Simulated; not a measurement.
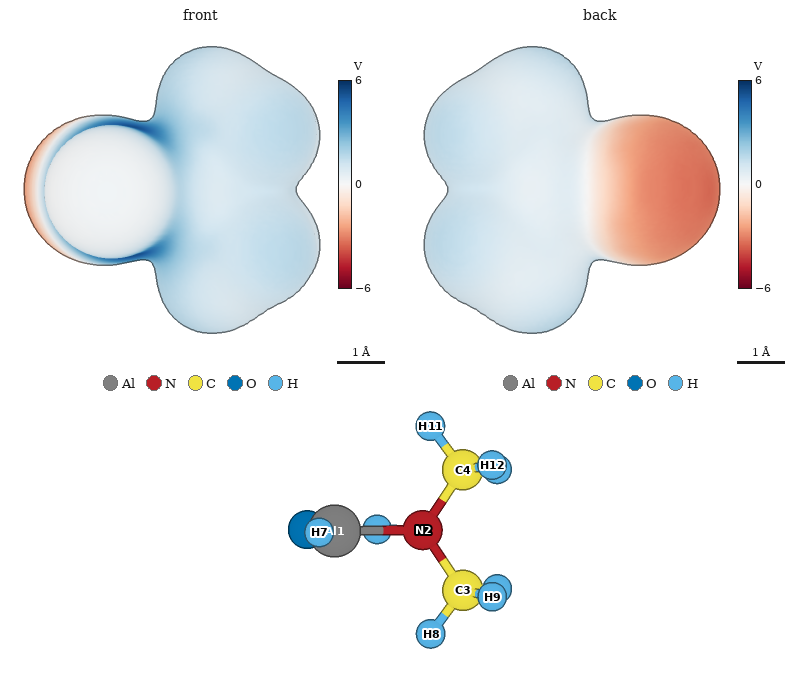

The picture shows: C$_{2}$H$_{8}$AlNO. The molecular electrostatic potential painted on the density surface at 0.004 e/bohr³, seen from the front and from behind; the colour scale runs from red (negative) to blue (positive). The bare structure is drawn below in the same view.

A transition-state structure; geometry: PBE0-D4/def2-TZVP.

Computed with RKS PBE0-D4/def2-TZVPP.

The calculation's input:

```
crystal:
  periodic: [false, false, false]
  atoms:
    - {symbol: Al, position_ang: [1.347809, 0.041309, 1.404227]}
    - {symbol: N, position_ang: [-0.075177, 0.001197, 0.083905]}
    - {symbol: C, position_ang: [-0.400532, -1.227915, -0.620665]}
    - {symbol: C, position_ang: [-0.415322, 1.192381, -0.676623]}
    - {symbol: O, position_ang: [0.127102, 0.058586, 2.511261]}
    - {symbol: H, position_ang: [-0.464173, 0.025332, 1.237705]}
    - {symbol: H, position_ang: [2.889825, 0.045463, 1.093087]}
    - {symbol: H, position_ang: [-0.240553, -2.086682, 0.035982]}
    - {symbol: H, position_ang: [0.216026, -1.356124, -1.516973]}
    - {symbol: H, position_ang: [-1.452208, -1.232263, -0.928990]}
    - {symbol: H, position_ang: [-0.265576, 2.082488, -0.060578]}
    - {symbol: H, position_ang: [0.199638, 1.286311, -1.578241]}
    - {symbol: H, position_ang: [-1.466959, 1.169917, -0.984195]}
basis:
  gaussian: {orbitals: def2-TZVPP}
hamiltonian: {xc: pbe0, dispersion: d4}
output: {orbitals: {seedname: orbitals}}
```

Command:

```sh
dft run in.yaml --threads 8 --pin off --events-out ev --progress --plain --max-ram 19148MiB
```

### Which sites attract a positive test charge, and which a negative one?

A positive charge is drawn to the negative regions and a negative charge to the positive ones. The most negative region (about −3.3 V) lies over O5, the most positive (about +4.9 V) over Al1. O5 is a likely acceptor of a hydrogen bond.

The PBE0-D4/def2-TZVPP run behind this (13 atoms in its input) took 1.9 s of wall time on 8 threads of virtual AMD Turin. The host was shared with other jobs. The program was a development build.
